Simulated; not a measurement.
# Simulated STM of Ta(100)-p(2x2)-Si surface alloy, part 2 of 3

Aim: Tersoff-Hamann images and vacuum spectra of Ta(100)-p(2x2)-Si surface alloy.

Plane-wave DFT, PBE-D3(BJ), built-in PAW (the session's first sound run).

So far, work function, upper face (eV): step 2 (relaxing the slab) 3.53.

## 3. Images and spectra

This step: plane-wave DFT, PBE-D3(BJ), built-in PAW; Tersoff-Hamann images.

In the Tersoff-Hamann model the current follows the density of the states between the Fermi level and the bias, at the tip's place. That density is a faint tail, so the mesh is dense, empty bands are added and converged tightly, and narrow windows give the spectrum.

File input.yaml:

```yaml
crystal:
  lattice:
    - [6.62, 0.0, 0.0]
    - [0.0, 6.62, 0.0]
    - [0.0, 0.0, 23.92]
  atoms:
    - { symbol: Ta, position: [0.0, 0.0, 0.3553511706] }
    - { symbol: Ta, position: [0.0, 0.5, 0.3553511706] }
    - { symbol: Ta, position: [0.5, 0.0, 0.3553511706] }
    - { symbol: Ta, position: [0.5, 0.5, 0.3553511706] }
    - { symbol: Ta, position: [0.25, 0.25, 0.4245401338] }
    - { symbol: Ta, position: [0.25, 0.75, 0.4245401338] }
    - { symbol: Ta, position: [0.75, 0.25, 0.4245401338] }
    - { symbol: Ta, position: [0.75, 0.75, 0.4245401338] }
    - { symbol: Ta, position: [0.0, 0.0, 0.4915583022] }
    - { symbol: Ta, position: [0.0, 0.5, 0.4930237242] }
    - { symbol: Ta, position: [0.5, 0.0, 0.4930237242] }
    - { symbol: Ta, position: [0.5, 0.5, 0.4911521927] }
    - { symbol: Ta, position: [0.2499165606, 0.2499165606, 0.562553895] }
    - { symbol: Ta, position: [0.2499165606, 0.7500834394, 0.562553895] }
    - { symbol: Ta, position: [0.7500834394, 0.2499165606, 0.562553895] }
    - { symbol: Ta, position: [0.7500834394, 0.7500834394, 0.562553895] }
    - { symbol: Ta, position: [0.0, 0.0, 0.6197232054] }
    - { symbol: Ta, position: [0.0, 0.5, 0.6231948169] }
    - { symbol: Ta, position: [0.5, 0.0, 0.6231948169] }
    - { symbol: Si, position: [0.5, 0.5, 0.6129977258] }
kpoints:
  mp_grid: { grid: [10, 10, 1] }
hamiltonian:
  xc: pbe
  dispersion: d3bj
scf:
  occupations: { method: fermi_dirac, width: 0.05 }
  convergence: { dr2_threshold: 1.0e-09 }
  n_extra_bands: 38
efield:
  axis: 3
  dipole_correction: true
  ramp_position: 0.97
  ramp_width: 0.06
output:
  band_densities:
    - { e_range: [-0.05, 0] }
    - { e_range: [-0.4, 0] }
    - { e_range: [-1.2, 0] }
    - { e_range: [0, 0.05] }
    - { e_range: [0, 0.4] }
    - { e_range: [0, 1.2] }
    - { e_range: [-2.0, -1.8] }
    - { e_range: [-1.8, -1.6] }
    - { e_range: [-1.6, -1.4] }
    - { e_range: [-1.4, -1.2] }
    - { e_range: [-1.2, -1.0] }
    - { e_range: [-1.0, -0.8] }
    - { e_range: [-0.8, -0.6] }
    - { e_range: [-0.6, -0.4] }
    - { e_range: [-0.4, -0.2] }
    - { e_range: [-0.2, 0.0] }
    - { e_range: [0.0, 0.2] }
    - { e_range: [0.2, 0.4] }
    - { e_range: [0.4, 0.6] }
    - { e_range: [0.6, 0.8] }
    - { e_range: [0.8, 1.0] }
    - { e_range: [1.0, 1.2] }
    - { e_range: [1.2, 1.4] }
    - { e_range: [1.4, 1.6] }
    - { e_range: [1.6, 1.8] }
    - { e_range: [1.8, 2.0] }
  band_residual_tolerance: 0.0001
  dos: { projected: true, e_range: [-5, 4] }
  write_potential: true
  write_density: true
  volumetric_format: npy
```

The run is started by

```sh
> dft run input.yaml --threads 4 --pin off --max-ram 6144MiB --backend cpu --events-out ev --progress --plain --runs-dir out
```

Numbers of over 12 decimals in the logs are rounded to 6 here.

Log:

```text
[...]
Crystal: 20 atoms, lattice volume = 1048.280 Å³
Basis set: ecut = 420 eV, 20471 PW (Γ)
Bands: 164, of which v1, the nominal top of the filled ones, is band 126 counted from 1 (125 counted from 0)
Symmetry: 8 space group operations
[...]
k-points: 21 of 100
[...]
SCF iter   1: F=—  HF=-189345.024633 eV  |F-HF|=—  |Δ(HF+E_count)|=         —  Δρ=7.77e-3  dr2=8.14e0  ethr=1.77e-3  p=-0.031 e·Å  D=-5.32e-3 V/Å  ΔV_dip=0.13 eV  dr2_dipole=1.10e-1  V_vac-E_F(+/−)=4.15/4.02 eV  ⟨swp⟩=9.8  Hψ=16731  notcnv=0  defer=218
[...]
SCF iter  11: F=-189344.636811 eV  HF=-189344.636811 eV  |F-HF|=8.73e-11  |Δ(HF+E_count)|=   1.40e-9  Δρ=9.41e-8  dr2=2.00e-10  ethr=1.00e-12  p=0.111 e·Å  D=1.92e-2 V/Å  ΔV_dip=-0.46 eV  dr2_dipole=1.28e-13  V_vac-E_F(+/−)=3.53/3.99 eV  ⟨swp⟩=22.0  Hψ=15965  notcnv=0
SCF 1 converged in 11 iterations: F = -189344.636811 eV  dr2 = 2.00e-10
[...]
WARN: The input density's exchange-correlation potential varies sharply where the density is thin. Do not read a vacuum level from v_tot or v_xc, or from such a field of the output density. On a cell that repeats whose density bears no net charge and no dipole along the vacuum's axis use v_es (v_loc + v_h of the components); under efield.dipole_correction with no amplitude use v_es + v_field, which holds any external [...]
SCF converged after 11 iterations
Free energy (F): -189344.636811 eV
[...]
Internal energy: -189344.485096 eV  (E = F + TS)
E sigma→0 (E₀):  -189344.560954 eV
Entropy (-TS):   -0.151715 eV (-7.586 meV/atom)
Fermi energy:    3.966101 eV
Dipole field:    D = 0.019152 V/Å  (p = 0.110953 e·Å, saw-weighted, corrected)
Work function:   Φ+ = 3.5345 eV   Φ− = 3.9926 eV
[...]
--- Band table (eV; the first three rows and the last of 21) ---
  k-point 0: bands = [... 122 lower, 3.9926, 4.0253, 4.1513, 4.1513, 4.4517, 4.4517, 4.4916, 4.6603, ... 34 higher]
  k-point 1: bands = [... 122 lower, 3.9428, 4.0410, 4.1319, 4.1478, 4.3979, 4.4215, 4.5127, 4.5311, ... 34 higher]
  k-point 2: bands = [... 122 lower, 3.8683, 3.8831, 4.1197, 4.1650, 4.2426, 4.2434, 4.4368, 4.5350, ... 34 higher]
  k-point 20: bands = [... 122 lower, 3.1231, 3.1294, 3.1598, 3.1598, 3.2714, 3.8423, 4.2974, 4.3700, ... 34 higher]
--- Band densities, each state counted as filled ---
  window                                       electrons  max residual (eV)  cut levels
  e_range: [-0.05, 0]                           1.120000             3.3e-6           0
  e_range: [-0.4, 0]                            7.820000             3.3e-6           0
  e_range: [-1.2, 0]                           30.560000             3.3e-6           0
  e_range: [0, 0.05]                            1.240000             7.9e-6           0
  e_range: [0, 0.4]                             8.240000             2.8e-5           0
  e_range: [0, 1.2]                            26.800000             3.5e-5           0
  e_range: [-2, -1.8]                           4.140000             1.7e-6           0
  e_range: [-1.8, -1.6]                         4.260000             1.9e-6           0
  e_range: [-1.6, -1.4]                         6.220000             1.8e-6           0
  e_range: [-1.4, -1.2]                         6.860000             2.2e-6           0
  e_range: [-1.2, -1]                           6.560000             1.7e-6           0
  e_range: [-1, -0.8]                           5.440000             1.8e-6           0
  e_range: [-0.8, -0.6]                         5.660000             1.9e-6           0
  e_range: [-0.6, -0.4]                         5.080000             2.1e-6           0
  e_range: [-0.4, -0.2]                         4.740000             2.2e-6           0
  e_range: [-0.2, 0]                            3.080000             3.3e-6           0
  e_range: [0, 0.2]                             3.660000             2.4e-5           0
  e_range: [0.2, 0.4]                           4.580000             2.8e-5           0
  e_range: [0.4, 0.6]                           5.740000             3.5e-5           0
  e_range: [0.6, 0.8]                           4.660000             3.4e-5           0
  e_range: [0.8, 1]                             4.580000             3.4e-5           0
  e_range: [1, 1.2]                             3.580000             3.3e-5           0
  e_range: [1.2, 1.4]                           1.780000             3.1e-5           0
  e_range: [1.4, 1.6]                           3.660000             2.5e-5           0
  e_range: [1.6, 1.8]                           3.120000             3.5e-5           0
  e_range: [1.8, 2]                             6.360000             3.5e-5           0
```

Run time: 97 s. Hardware: 4 threads of Intel Xeon Platinum 8488C (Sapphire Rapids), shared host; peak memory 4.5 GiB.

Numbers from this step:

| Item | Value |
| --- | --- |
| energy at zero smearing | -189344.5610 eV |
| work function, upper face | 3.534 eV |
| work function, lower face | 3.993 eV |
| dipole along the normal | 0.1110 e·Å |
| decay constant at -0.05 V | 0.9989 Å⁻¹ |
| decay constant at -0.4 V | 1.012 Å⁻¹ |
| decay constant at -1.2 V | 1.050 Å⁻¹ |
| decay constant at +0.05 V | 0.9605 Å⁻¹ |
| decay constant at +0.4 V | 0.9106 Å⁻¹ |
| decay constant at +1.2 V | 0.8394 Å⁻¹ |
| step between the vacuum levels | -0.4581 eV |

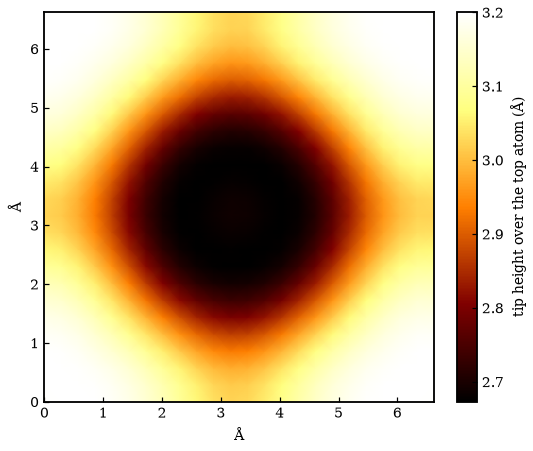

Tip height over the top atom over a1 and a2. Constant current at the density 6.154e-05 e/Å^3, sample bias +0.05 V. The cell is repeated, with its origin at the lower left corner.

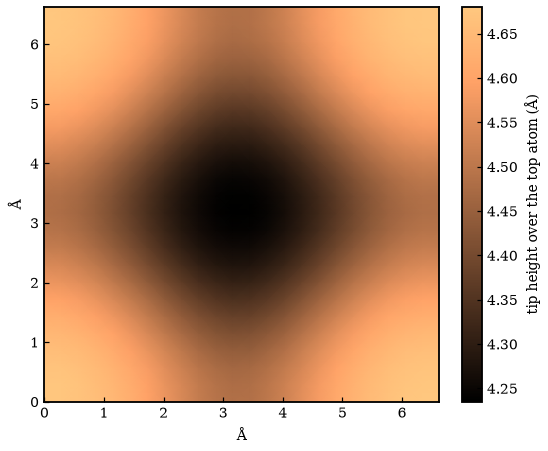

Tip height over the top atom over a1 and a2. Constant current at the density 3.558e-06 e/Å^3, sample bias +0.05 V. The cell is repeated, with its origin at the lower left corner.

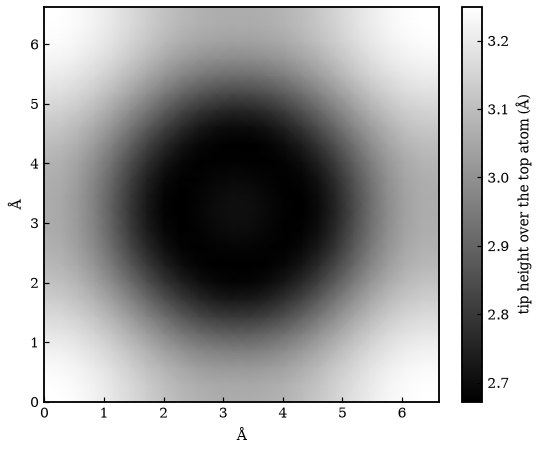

Tip height over the top atom over a1 and a2. Constant current at the density 6.411e-04 e/Å^3, sample bias -1.2 V. The cell is repeated, with its origin at the lower left corner.

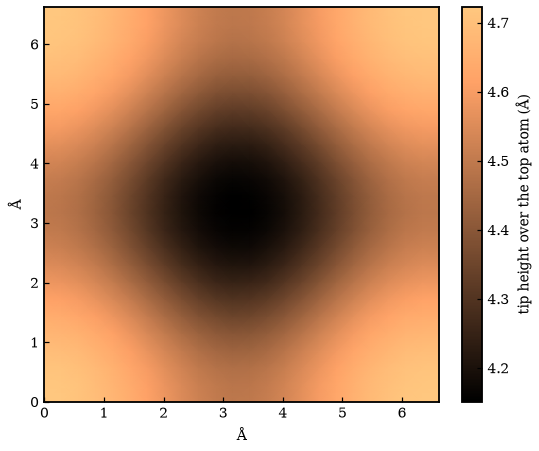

Tip height over the top atom over a1 and a2. Constant current at the density 2.806e-05 e/Å^3, sample bias -1.2 V. The cell is repeated, with its origin at the lower left corner.

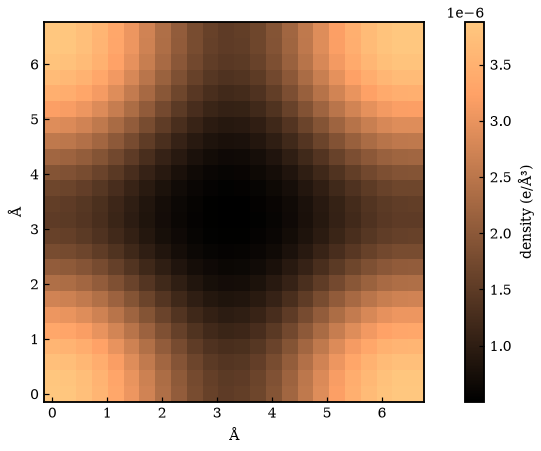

Density over a1 and a2. Constant height 4.5 Å over the top atom, sample bias -0.05 V. The cell is repeated, with its origin at the lower left corner.

The local density of states 4 A over the top atom by energy, zero at the Fermi level; values in e/(Å³ eV):

| energy (eV) | mean over the cell | over Si (atom 20) | over Ta (atom 17) |
| --- | --- | --- | --- |
| -1.90 | 8.5e-6 | 6.8e-6 | 9.5e-6 |
| -1.70 | 4.1e-6 | 4.0e-6 | 2.3e-6 |
| -1.50 | 1.1e-5 | 1.6e-5 | 6.5e-6 |
| -1.30 | 2.0e-5 | 1.4e-5 | 2.5e-5 |
| -1.10 | 2.7e-5 | 2.1e-5 | 3.7e-5 |
| -0.90 | 3.5e-5 | 2.4e-5 | 5.1e-5 |
| -0.70 | 6.8e-5 | 4.3e-5 | 9.1e-5 |
| -0.50 | 9.5e-5 | 2.6e-5 | 1.9e-4 |
| -0.30 | 9.1e-5 | 4.9e-5 | 1.5e-4 |
| -0.10 | 8.9e-5 | 3.0e-5 | 1.5e-4 |
| -0.03 | 1.0e-4 | 2.6e-5 | 2.2e-4 |
| 0.03 | 1.9e-4 | 1.1e-4 | 2.7e-4 |
| 0.10 | 1.1e-4 | 6.6e-5 | 1.5e-4 |
| 0.30 | 2.2e-4 | 8.2e-5 | 4.3e-4 |
| 0.50 | 6.0e-4 | 2.2e-4 | 9.1e-4 |
| 0.70 | 5.5e-4 | 2.2e-4 | 5.7e-4 |
| 0.90 | 6.1e-4 | 3.4e-4 | 6.3e-4 |
| 1.10 | 6.1e-4 | 2.5e-4 | 9.1e-4 |
| 1.30 | 6.8e-4 | 7.1e-5 | 0.00143 |
| 1.50 | 3.5e-4 | 4.0e-5 | 5.6e-4 |
| 1.70 | 2.5e-4 | 1.7e-4 | 1.7e-4 |
| 1.90 | 0.00146 | 8.7e-4 | 5.6e-4 |

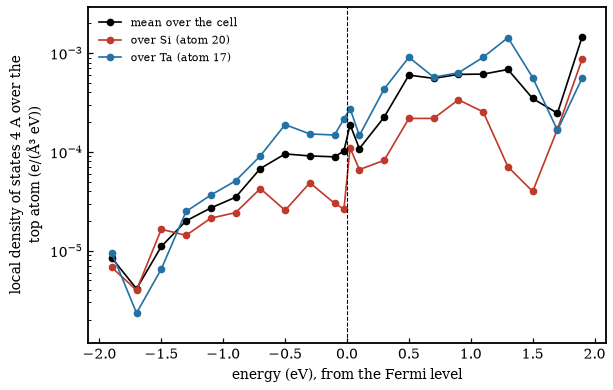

Local density of states 4 A over the top atom against energy.

States from -0.4 to 0 eV. Planar mean of the window's density against height over the top atom:

```csv
height over the top atom (Å),planar mean of the window's density (e/Å³)
1.50,0.00394
1.75,0.00261
2.00,0.00169
2.25,0.00108
2.50,6.8e-4
2.75,4.2e-4
3.00,2.6e-4
3.25,1.6e-4
3.50,9.8e-5
3.75,6.0e-5
4.00,3.6e-5
4.25,2.2e-5
4.50,1.3e-5
4.75,7.7e-6
5.00,4.6e-6
5.25,2.7e-6
5.50,1.6e-6
5.75,9.4e-7
6.00,5.5e-7
6.25,3.2e-7
6.50,1.9e-7
6.75,1.1e-7
7.00,6.5e-8
7.25,3.8e-8
```

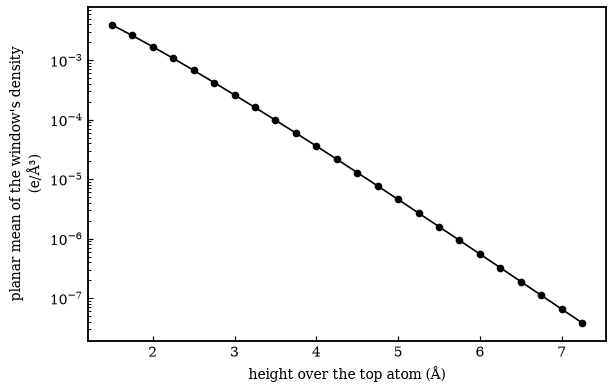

Planar mean of the window's density against height over the top atom.

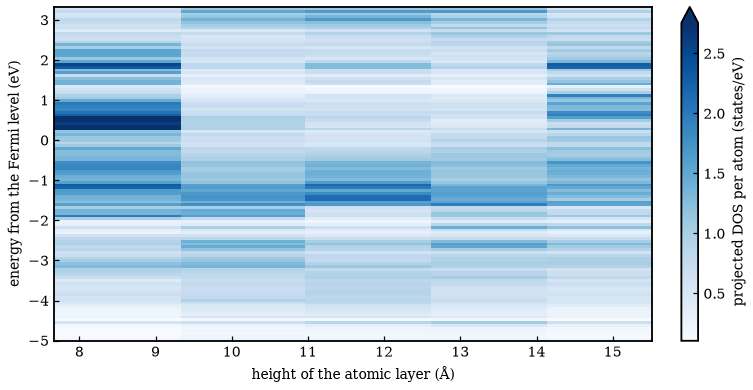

Projected DOS per atom over height of the atomic layer and energy from the Fermi level. Layers: Ta4 Ta4 Ta4 Ta4 Ta3Si from below.

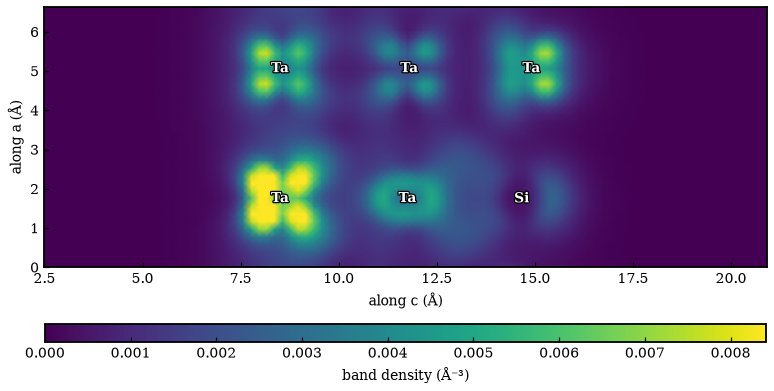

Band density in the ca plane at fractional y = 0.500, with atoms of Ta and Si within 0.2 Å of it. The map starts off the cell's origin, so that atoms lie inside it. The far vacuum is left out of the map.

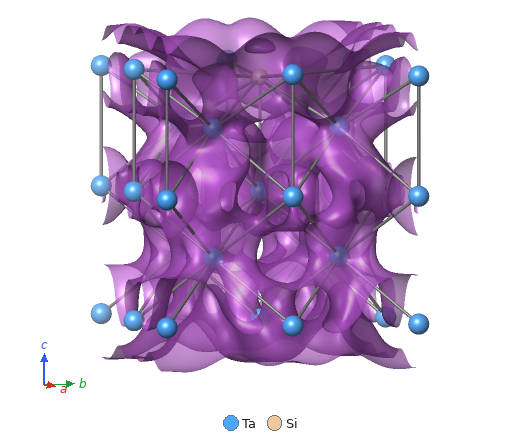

Surface of band density = 0.0023 Å⁻³, which holds about 70 % of the integral of its size.

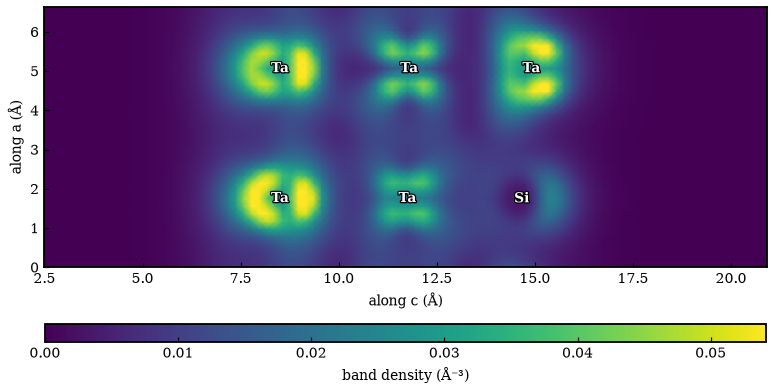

Band density in the ca plane at fractional y = 0.500, with atoms of Ta and Si within 0.2 Å of it. The map starts off the cell's origin, so that atoms lie inside it. The far vacuum is left out of the map.

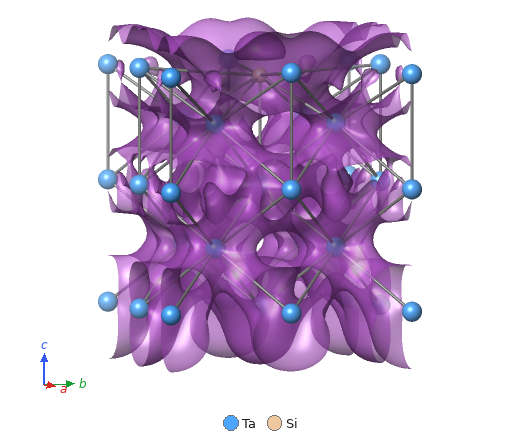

Surface of band density = 0.015 Å⁻³, which holds about 70 % of the integral of its size.

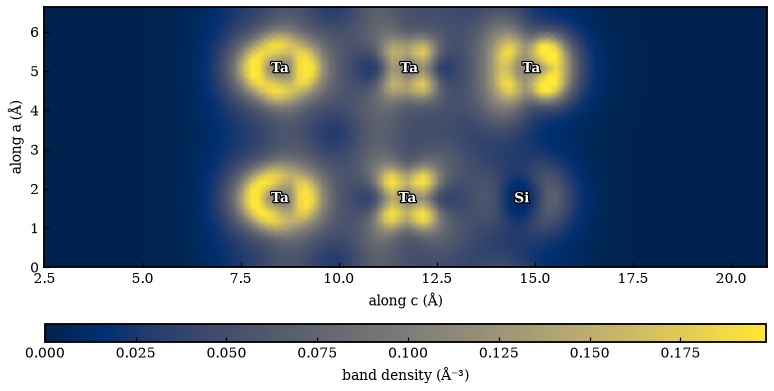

Band density in the ca plane at fractional y = 0.500, with atoms of Ta and Si within 0.2 Å of it. The map starts off the cell's origin, so that atoms lie inside it. The far vacuum is left out of the map.

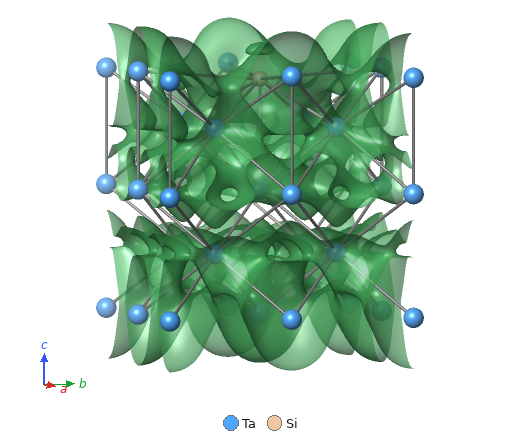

Surface of band density = 0.063 Å⁻³, which holds about 70 % of the integral of its size.

By hand: a state at energy E under a flat barrier decays with κ = 0.512 √(barrier in eV) Å⁻¹. For the window at +0.05 V the mean barrier is 3.53 − (+0.03) = 3.51 eV, so κ = 0.96 Å⁻¹ for states at the zone centre; the fit gives 0.96 Å⁻¹. The two agree.

Over the biases and setpoints the corrugation runs from 0.45 to 1.0 Å.

(Continued in part 3 of 3.)

[Logs are printed without paths, hosts, clocks, repeated set-up lines and the standing remarks that a program may print on its own settings, such as how far it seeks lower states.]

[Hosts, paths, dates, database ids (printed as entryN), source tags and the programs' standing remarks are cut or masked in the printed files.]
